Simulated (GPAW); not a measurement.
Run report: C$_{2}$H$_{3}$BO, solvation calculation (part 1 of 2)

System: C$_{2}$H$_{3}$BO, SMILES BC=C=O.
Method: RPBE/dzp, UKS, scalar-relativistic datasets, continuum, electrostatics alone, water's cavity solvent dichloromethane (GPAW 26.7.0).

The geometry comes from this level: GFN2-xTB. Figures and captions count atoms from 1; the log counts them from 0 in places.

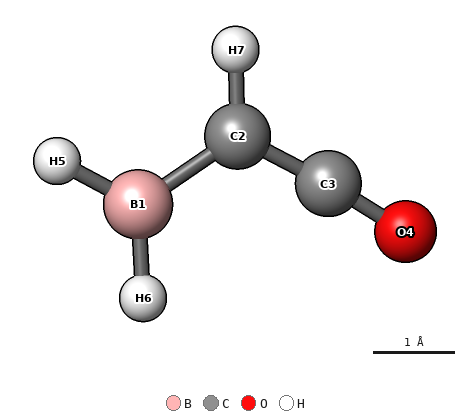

**Figure 1.** The structure as given in the input (ball-and-stick view, seen at a tilt; atoms are numbered from 1 in the order of the input). Bond lengths as drawn: B–C 1.52 Å, B–H 1.17 Å, C–C 1.30 Å, C–H 1.08 Å and C–O 1.16 Å.

## Input (run.py)
```python
import numpy as np
from ase.io import read
from ase.units import Debye, kcal, mol
from gpaw import GPAW
from gpaw.solvation import EffectivePotentialCavity, GradientSurface, LinearDielectric, Power12Potential, SolvationGPAW
from gpaw.utilities.adjust_cell import adjust_cell

# Structure
molecule = read("run.sdf")
adjust_cell(molecule, 2.0, h=0.16)

# GPAW settings
calculator = GPAW(mode="lcao",
                  basis="dzp",
                  h=0.16,
                  xc="RPBE",
                  occupations={"name": "fermi-dirac", "width": 0.05},
                  spinpol=True,
                  nbands=-2,
                  maxiter=80,
                  legacy_gpaw=True,
                  txt="-")
molecule.calc = calculator
e_gas = molecule.get_potential_energy()
mu_gas = np.linalg.norm(molecule.get_dipole_moment()) / Debye

# Dielectric constant of dichloromethane; cavity of the water model, electrostatics alone
solvent = dict(cavity=EffectivePotentialCavity(effective_potential=Power12Potential(atomic_radii={"H": 1.09}, u0=0.18),
                                               temperature=298.15, surface_calculator=GradientSurface()),
               dielectric=LinearDielectric(epsinf=8.93),
               interactions=[])
calculator = SolvationGPAW(mode="lcao",
                           xc="RPBE",
                           basis="dzp",
                           nbands=-2,
                           maxiter=80,
                           occupations={"name": "fermi-dirac", "width": 0.05},
                           h=0.16,
                           spinpol=True,
                           txt="-",
                           **solvent)
molecule.calc = calculator
e_sol = molecule.get_potential_energy()
mu_sol = np.linalg.norm(molecule.get_dipole_moment()) / Debye
dg = (e_sol - e_gas) / (kcal / mol)
print(f"Electrostatic solvation energy{dg:.2f} kcal/mol")
print(f'Dipole {mu_gas:.3f} D in gas, {mu_sol:.3f} D in solution')
```

## File run.sdf
```

     RDKit          3D

  7  6  0  0  0  0  0  0  0  0999 V2000
   -0.6738    0.8365   -0.1907 B   0  0  0  0  0  0  0  0  0  0  0  0
    0.4921   -0.1304   -0.3011 C   0  0  0  0  0  0  0  0  0  0  0  0
    0.5737   -1.1238    0.5367 C   0  0  0  0  0  0  0  0  0  0  0  0
    0.5753   -1.9782    1.3155 O   0  0  0  0  0  0  0  0  0  0  0  0
   -0.7398    1.7215   -0.9492 H   0  0  0  0  0  0  0  0  0  0  0  0
   -1.4838    0.6920    0.6397 H   0  0  0  0  0  0  0  0  0  0  0  0
    1.2562   -0.0175   -1.0509 H   0  0  0  0  0  0  0  0  0  0  0  0
  2  1  1  0
  3  2  2  0
  4  3  2  0
  5  1  1  0
  6  1  1  0
  7  2  1  0
M  END
$$$$
```

Run on 1 thread of Arm Neoverse V2, 24 GiB of memory available, shared host.

Launched with:
```bash
python run.py > run.log
```

## What the program printed
```
___ ___ ___ _ _ _
 |   |   |_  | | | |
 | | | | | . | | | |
 |__ |  _|___|_____|  26.7.0
 |___|_|

units:  Angstrom and eV
cores:  1
OpenMP: False

Versions:
  Python: 3.12.14
  ASE:    3.29.0
  Numpy:  2.5.5
  Scipy:  1.18.1
  Libxc:  7.0.0

        _gpaw.cpython-312-aarch64-linux-gnu.so

Input parameters:
  basis: dzp
  h: 0.16
  maxiter: 80
  mode: lcao
  nbands: -2
  occupations: {name: fermi-dirac,
                width: 0.05}
  spinpol: True
  xc: RPBE

System changes: positions, numbers, cell, pbc, initial_charges, initial_magmoms

Initialize ...

species:
  B:
    name:    Boron
    Z:       5.0
    valence: 3
    core:    2
    charge:  0.0  # [|e|]
    file:    B.RPBE.gz
    compensation charges:
      type: gauss
      rc: 0.20  # [Å]
      lmax: 2
    cutoffs:
      filter: 1.14  # [Å]
      core: 1.38  # [Å]
    projectors
    | kind |    occ | energy [eV] | rcut [Å] |
    |------|--------|-------------|----------|
    |   2s |  2.000 |      -9.489 |    0.635 |
    |   2p |  1.000 |      -3.587 |    0.635 |
    |    s |        |      17.723 |    0.635 |
    |    p |        |      23.625 |    0.635 |
    |    d |        |       0.000 |    0.635 |

    LCAO basis set for B:
      Name: dzp
      File: B.dzp.basis.gz
      Number of radial functions: 5
      Number of spherical harmonics: 13
        l=0, rc=6.6719 Bohr: 2s-sz confined orbital
        l=1, rc=8.2188 Bohr: 2p-sz confined orbital
        l=0, rc=3.7500 Bohr: 2s-dz split-valence wave
        l=1, rc=4.6094 Bohr: 2p-dz split-valence wave
        l=2, rc=8.2188 Bohr: d-type Gaussian polarization
      Number of RI-basis functions 0

  C:
    name:    Carbon
    Z:       6.0
    valence: 4
    core:    2
    charge:  0.0  # [|e|]
    file:    C.RPBE.gz
    compensation charges:
      type: gauss
      rc: 0.20  # [Å]
      lmax: 2
    cutoffs:
      filter: 1.14  # [Å]
      core: 1.14  # [Å]
    projectors
    | kind |    occ | energy [eV] | rcut [Å] |
    |------|--------|-------------|----------|
    |   2s |  2.000 |     -13.815 |    0.635 |
    |   2p |  2.000 |      -5.254 |    0.635 |
    |    s |        |      13.396 |    0.635 |
    |    p |        |      21.957 |    0.635 |
    |    d |        |       0.000 |    0.635 |

    LCAO basis set for C:
      Name: dzp
      File: C.dzp.basis.gz
      Number of radial functions: 5
      Number of spherical harmonics: 13
        l=0, rc=5.5469 Bohr: 2s-sz confined orbital
        l=1, rc=6.6719 Bohr: 2p-sz confined orbital
        l=0, rc=3.0312 Bohr: 2s-dz split-valence wave
        l=1, rc=3.7500 Bohr: 2p-dz split-valence wave
        l=2, rc=6.6719 Bohr: d-type Gaussian polarization
      Number of RI-basis functions 0

  O:
    name:    Oxygen
    Z:       8.0
    valence: 6
    core:    2
    charge:  0.0  # [|e|]
    file:    O.RPBE.gz
    compensation charges:
      type: gauss
      rc: 0.21  # [Å]
      lmax: 2
    cutoffs:
      filter: 1.17  # [Å]
      core: 0.83  # [Å]
    projectors
    | kind |    occ | energy [eV] | rcut [Å] |
    |------|--------|-------------|----------|
    |   2s |  2.000 |     -24.041 |    0.688 |
    |   2p |  4.000 |      -8.984 |    0.598 |
    |    s |        |       3.170 |    0.688 |
    |    p |        |      18.228 |    0.598 |
    |    d |        |       0.000 |    0.619 |

    LCAO basis set for O:
      Name: dzp
      File: O.dzp.basis.gz
      Number of radial functions: 5
      Number of spherical harmonics: 13
        l=0, rc=4.3438 Bohr: 2s-sz confined orbital
        l=1, rc=5.3906 Bohr: 2p-sz confined orbital
        l=0, rc=2.2969 Bohr: 2s-dz split-valence wave
        l=1, rc=2.8906 Bohr: 2p-dz split-valence wave
        l=2, rc=5.3906 Bohr: d-type Gaussian polarization
      Number of RI-basis functions 0

  H:
    name:    Hydrogen
    Z:       1.0
    valence: 1
    core:    0
    charge:  0.0  # [|e|]
    file:    H.RPBE.gz
    compensation charges:
      type: gauss
      rc: 0.15  # [Å]
      lmax: 2
    cutoffs:
      filter: 0.85  # [Å]
      core: 0.53  # [Å]
    projectors
    | kind |    occ | energy [eV] | rcut [Å] |
    |------|--------|-------------|----------|
    |   1s |  1.000 |      -6.572 |    0.476 |
    |    s |        |      20.639 |    0.476 |
    |    p |        |       0.000 |    0.476 |

    LCAO basis set for H:
      Name: dzp
      File: H.dzp.basis.gz
      Number of radial functions: 3
      Number of spherical harmonics: 5
        l=0, rc=6.4219 Bohr: 1s-sz confined orbital
        l=0, rc=3.6094 Bohr: 1s-dz split-valence wave
        l=1, rc=6.4219 Bohr: p-type Gaussian polarization
      Number of RI-basis functions 0

Reference energy: -4810.665066  # eV

Spin-polarized calculation.
Initial magnetic moment: 0.000000

Convergence criteria:
 Maximum [total energy] change in last 3 cyles: 0.0005 eV / valence electron
 Maximum integral of absolute [dens]ity change: 0.0001 electrons / valence electron
 Maximum integral of absolute [eigenst]ate change: 4e-08 eV^2 / valence electron
 Maximum number of scf [iter]ations: 80
 (Square brackets indicate name in SCF output, whereas a 'c' in
 the SCF output indicates the quantity has converged.)

Symmetries present (total): 1

  ( 1  0  0)
  ( 0  1  0)
  ( 0  0  1)

1 k-point (Gamma)
1 k-point in the irreducible part of the Brillouin zone
       k-points in crystal coordinates                weights
   0:     0.00000000    0.00000000    0.00000000          1/1

Wave functions: LCAO
  Diagonalizer: Serial LAPACK
  Atomic Correction: dense with blas
  Data-type: float

Occupation numbers: Fermi-Dirac:
  width: 0.0500  # eV

Eigensolver
   LCAO using direct dense diagonalizer

Densities:
  Coarse grid: 44*52*40 grid
  Fine grid: 88*104*80 grid
  Total Charge: 0.000000

Density mixing:
  Method: fullspin
  Backend: msr1
  Linear mixing parameter: 0.05
  old densities: 10
  Width of damping distribution: 1.1
  Damping of long wavelength oscillations: 1  # (no daming)

Hamiltonian:
  XC and Coulomb potentials evaluated on a 88*104*80 grid
  Using the RPBE Exchange-Correlation functional
  Interpolation: tri-quintic (5. degree polynomial)
  Poisson solver: FastPoissonSolver using
    Stencil: 6*3+1=19 point O(h^6) finite-difference Laplacian
    FFT axes: []
    FST axes: [np.int64(2), np.int64(0), np.int64(1)]

XC parameters: RPBE with 2 nearest neighbor stencil

Memory estimate:
  Process memory now: 194.34 MiB
  Calculator: 78.79 MiB
    Density: 43.04 MiB
      Arrays: 23.56 MiB
      Localized functions: 6.42 MiB
      Mixer: 13.05 MiB
    Hamiltonian: 18.00 MiB
      Arrays: 17.51 MiB
      XC: 0.00 MiB
      Poisson: 0.00 MiB
      vbar: 0.49 MiB
    Wavefunctions: 17.76 MiB
      C [qnM]: 0.01 MiB
      S, T [2 x qmm]: 0.07 MiB
      P [aqMi]: 0.00 MiB
      BasisFunctions: 17.68 MiB
      Eigensolver: 0.00 MiB

Total number of cores used: 1

Number of atoms: 7
Number of atomic orbitals: 67
Number of bands in calculation: 12
Number of valence electrons: 20
Bands to converge: occupied

... initialized

Initializing position-dependent things.

Density initialized from atomic densities
      .----------------.
     /|                |
    / |                |
   /  |                |
  /   |                |
 *    |  H             |
 |    |    B O         |
 |    |     HC         |
 |    .--------H-------.
 |   /                /
 |  /                /
 | /                /
 |/                /
 *----------------*

Atomic positions and initial magnetic moments

Positions:
   0 B      2.960000    5.124850    2.877000    ( 0.0000,  0.0000,  0.0000)
   1 C      4.125900    4.157950    2.766600    ( 0.0000,  0.0000,  0.0000)
   2 C      4.207500    3.164550    3.604400    ( 0.0000,  0.0000,  0.0000)
   3 O      4.209100    2.310150    4.383200    ( 0.0000,  0.0000,  0.0000)
   4 H      2.894000    6.009850    2.118500    ( 0.0000,  0.0000,  0.0000)
   5 H      2.150000    4.980350    3.707400    ( 0.0000,  0.0000,  0.0000)
   6 H      4.890000    4.270850    2.016800    ( 0.0000,  0.0000,  0.0000)

Unit cell:
           periodic     x           y           z      points  spacing
  1. axis:    no     7.040000    0.000000    0.000000    44     0.1600
  2. axis:    no     0.000000    8.320000    0.000000    52     0.1600
  3. axis:    no     0.000000    0.000000    6.400000    40     0.1600

  Lengths:   7.040000   8.320000   6.400000
  Angles:   90.000000  90.000000  90.000000

Effective grid spacing dv^(1/3) = 0.1600

iter:   1 00:00:01   -40.031152        c          +0.0000
iter:   2 00:00:01   -39.629040        c -0.75    -0.0000
iter:   3 00:00:02   -37.956285        c -0.79    +0.0000
iter:   4 00:00:03   -37.933264        c -1.41    +0.0000
iter:   5 00:00:03   -37.922340        c -1.92    +0.0000
iter:   6 00:00:04   -37.921191        c -2.20    +0.0000
iter:   7 00:00:04   -37.920558c       c -2.51    +0.0000
iter:   8 00:00:05   -37.920534c       c -3.19    +0.0000
iter:   9 00:00:06   -37.920532c       c -3.82    +0.0000
iter:  10 00:00:06   -37.920532c       c -4.22c   -0.0000

Converged after 10 iterations.

Dipole moment: (0.251401, -0.131222, -0.093012) |e|*Ang

Total magnetic moment: (0.000000, 0.000000, -0.000000)
Local magnetic moments:
   0 B  ( 0.000000,  0.000000, -0.000000)
   1 C  ( 0.000000,  0.000000, -0.000000)
   2 C  ( 0.000000,  0.000000,  0.000000)
   3 O  ( 0.000000,  0.000000,  0.000000)
   4 H  ( 0.000000,  0.000000, -0.000000)
   5 H  ( 0.000000,  0.000000,  0.000000)
   6 H  ( 0.000000,  0.000000,  0.000000)

Energy contributions relative to reference atoms: (reference = -4810.665066)

Kinetic:        +38.136227
Potential:      -40.338518
External:        +0.000000
XC:             -35.925217
Entropy (-ST):   -0.000000
Local:           +0.206977
SIC:             +0.000000
--------------------------
Free energy:    -37.920532
Extrapolated:   -37.920532

Spin contamination: 0.000000 electrons
                   Up                     Down
 Band  Eigenvalues  Occupancy  Eigenvalues  Occupancy
    0    -28.77441    1.00000    -28.77441    1.00000
    1    -19.78948    1.00000    -19.78948    1.00000
    2    -13.64875    1.00000    -13.64875    1.00000
    3    -12.71309    1.00000    -12.71309    1.00000
    4    -12.32897    1.00000    -12.32897    1.00000
    5    -11.45648    1.00000    -11.45648    1.00000
    6    -10.83467    1.00000    -10.83467    1.00000
    7     -8.75235    1.00000     -8.75235    1.00000
    8     -7.98644    1.00000     -7.98644    1.00000
    9     -6.60728    1.00000     -6.60728    1.00000
   10     -2.10684    0.00000     -2.10684    0.00000
   11     -1.91534    0.00000     -1.91534    0.00000

Fermi level: -5.27310

Gap: 4.500 eV
Transition (v -> c):
  (s=1, k=0, n=9, [0.00, 0.00, 0.00]) -> (s=1, k=0, n=10, [0.00, 0.00, 0.00])
No difference between direct/indirect transitions

  ___ ___ ___ _ _ _
 |   |   |_  | | | |
 | | | | | . | | | |
 |__ |  _|___|_____|  26.7.0
 |___|_|

units:  Angstrom and eV
cores:  1
OpenMP: False

Versions:
  Python: 3.12.14
  ASE:    3.29.0
  Numpy:  2.5.5
  Scipy:  1.18.1
  Libxc:  7.0.0

        _gpaw.cpython-312-aarch64-linux-gnu.so

Input parameters:
  basis: dzp
  h: 0.16
  maxiter: 80
  mode: lcao
  nbands: -2
  occupations: {name: fermi-dirac,
                width: 0.05}
  spinpol: True
  xc: RPBE

Implicit solvation parameters:
Cavity:  EffectivePotentialCavity
  Surface Calculator: GradientSurface with 3 nn
  Volume Calculator: None
  EffectivePotentialCavity
    Potential: Power12Potential
      u0: 0.18eV
      pbc_cutoff: 1e-06
      tiny: 1e-10
    temperature: 298.15K
Dielectric:
  Type: LinearDielectric
  Solvent dielectric constant: 8.93

Timing:                              incl.     excl.
```

Cost: the GPAW run behind this (7 atoms in its input) took 21 s of wall time on one thread of Arm Neoverse V2. The machine was shared, so the time is rough.
